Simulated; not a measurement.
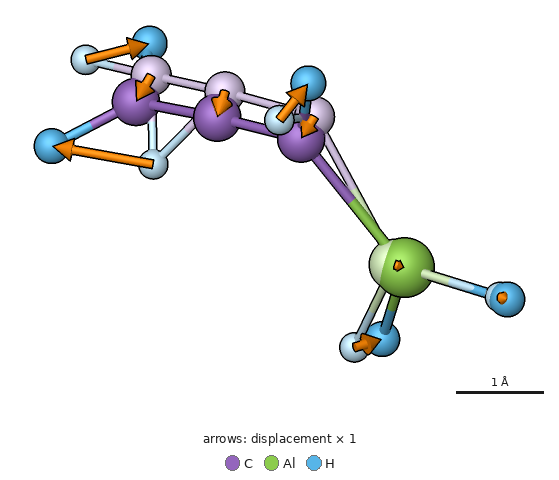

This is a relaxation of C3H5Al. The starting structure is drawn faded, the final one solid; orange arrows show the displacements, at their true length. The two geometries are superimposed by the best rigid fit.

Style: ball-and-stick. Shown from a free direction.



All numbers below come from RKS PBE-D4/def2-SVP. (force threshold 0.03 eV/Å; at most 250 steps)

Q: Which element moves most?

A: Hydrogen: up to 1.20 Å, against 0.36 Å for carbon.

Q: What did the optimiser do to the structure, and how much energy did it gain?

A: After 10 geometry steps the energy has fallen by 70.6 kcal/mol. Largest force component: 9 eV/Å at the start, 0.023 eV/Å at the end. An H atom moves most after the best rigid fit: 1.20 Å. By element the largest moves are H 1.20 Å, C 0.36 Å, Al 0.12 Å. Among the contacts that change: C–H 1.309 → 2.113 Å, C–C 1.441 → 1.323 Å, C–C 1.203 → 1.319 Å, C–H 1.064 → 1.102 Å. Among the angles between lasting bonds that change: C–C–H 179.2° → 121.1°, C–C–H 70.4° → 121.2°, Al–C–H 107.9° → 124.0°. The run took 14 s on 2 threads of Arm Neoverse V1, with other jobs on the host.
